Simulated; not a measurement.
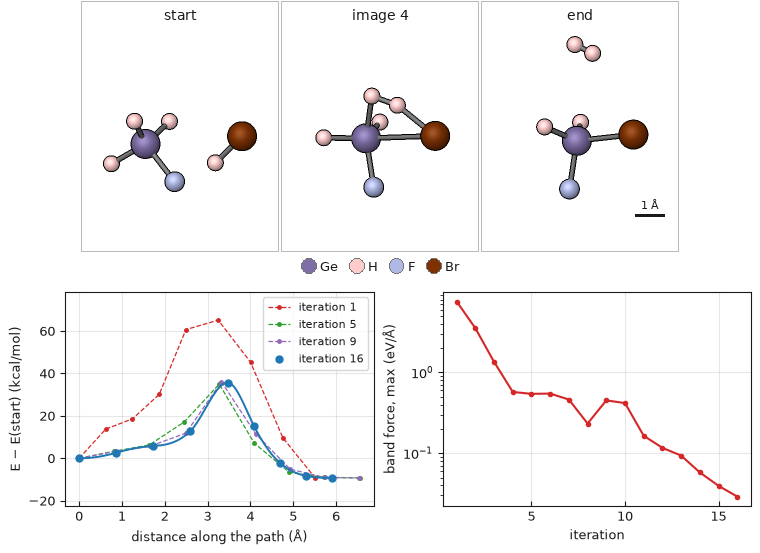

NEB run on GeH4BrF. Images are numbered from 0 (start) to 8 (end). The plot follows the band through its iterations. A ball-and-stick model, seen at a tilt.

Theory: RKS PBE-D4/def2-SVP. Run with 7 movable images; climbing image; force threshold 0.03 eV/Å; iteration limit 60; starting path through a guess of the saddle point.

Judge this run.

The result is final at these settings. The band converged in 16 iterations. The largest component of the band force went from 7.6 to 0.029 eV/Å. The climbing image converged on the top of the path. Its vibrational analysis gives one imaginary mode (870i cm⁻¹), as a transition state must have. The first iteration put the highest image at 65.1 kcal/mol. The highest point, image 4, lies 35.7 kcal/mol above the start and 44.9 kcal/mol above the end; the end is at −9.2 kcal/mol relative to the start.

Wall-clock times: PBE-D4/def2-SVP vibrational analysis, 22 s; PBE-D4/def2-SVP path search (7 atoms), 1.7 min. They ran on 2 threads of Intel Xeon 6975P-C (Granite Rapids). Each time covers all that its run computed. The hosts were shared, so the times are rough. The program was a development build.
